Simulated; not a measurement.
# CH3BrSi: active-space calculation

Wanted for CH3BrSi: an active-space calculation.

Computed with an electronic-structure code, driven from Python. Level of theory: SC-NEVPT2/def2-SVP.

### Step 1. Starting point

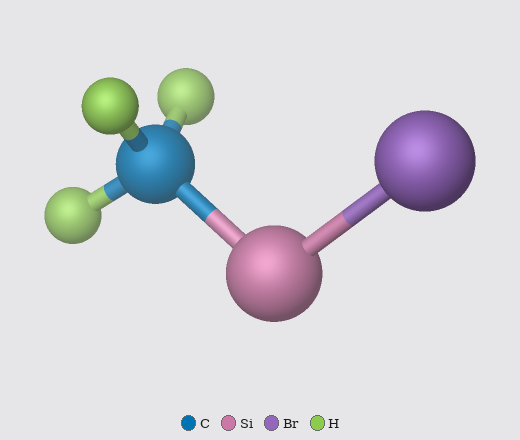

The starting structure, viewed from a chosen angle; carbon blue, silicon pink, bromine purple, hydrogen green.

The script holds or builds the structure itself.

### Step 2. The script

ch3brsi_cas.py

```python
"""Static correlation in CH3BrSi: natural occupations of an active space."""

import dft as az

molecule = (
    az.Crystal.molecule()
    .atom("C", [-0.4106, 0.3475, -0.2052])
    .atom("Si", [0.0845, -0.7501, 1.1241])
    .atom("Br", [2.0296, -1.5965, 0.5728])
    .atom("H", [0.3238, 1.2254, -0.3606])
    .atom("H", [-1.4317, 0.8259, -0.0029])
    .atom("H", [-0.5535, -0.1162, -1.1744])
)

model = (
    molecule.calculation()
    .basis(gaussian="def2-SVP")
    .correlation(active_electrons=4, active_orbitals=4)
)
for method in ["sc_nevpt2"]:
    summary = (model if method is None else model.correlation(method)).run(threads=1).report
    space = summary["configurations"]
    state = space["states"][0]
    print(method or "casscf", f"total {summary['free_energy_ev'] / 27.211386246:.6f} Ha, active-space state {state['energy']['hartree']:.6f} Ha, mean field {summary['reference_energy_ev'] / 27.211386246:.6f} Ha")
    print("  determinants", state["n_determinants"], " natural occupations", [round(n, 3) for n in space["natural_occupations"]])
```

### Step 3. The calls as engine input

The package turns the script's settings into the engine's input:

```yaml
crystal:
  periodic: [false, false, false]
  atoms:
    - { symbol: C, position_ang: [-0.4106, 0.3475, -0.2052] }
    - { symbol: Si, position_ang: [0.0845, -0.7501, 1.1241] }
    - { symbol: Br, position_ang: [2.0296, -1.5965, 0.5728] }
    - { symbol: H, position_ang: [0.3238, 1.2254, -0.3606] }
    - { symbol: H, position_ang: [-1.4317, 0.8259, -0.0029] }
    - { symbol: H, position_ang: [-0.5535, -0.1162, -1.1744] }
basis:
  gaussian:
    orbitals: def2-SVP
correlation:
  method: sc_nevpt2
  active_space:
    window:
      electrons: 4
      orbitals: 4
```

### Step 4. Launch

Run with:

```sh
python ch3brsi_cas.py
```

Standard output:

```text
sc_nevpt2 total -2900.978034 Ha, active-space state -2900.559426 Ha, mean field -2900.522975 Ha
  determinants 36  natural occupations [1.979, 1.914, 0.086, 0.021]
```

Wall time 8.4 s (1 thread of Arm Neoverse V1, shared host); peak memory 0.25 GiB.

### Step 5. What the engine kept of the run

The report of the run holds:

| item | value |
| --- | --- |
| SCF cycles in all | 12 |
| orbitals | 79 |
| total energy (eV) | -78939.63377 |

### Step 6. Summary of results

| quantity | value |
| --- | --- |
| total energy | -78939.6338 eV |
| natural occupations | 1.979, 1.914, 0.086, 0.021 |

In words: The natural occupations stay near whole numbers, so one determinant describes the state well. The geometry is a force-field or estimated start, not a minimum of this method, and the basis set is short of its limit. The active space starts as a window about the frontier orbitals and is then optimised, not chosen by chemistry.
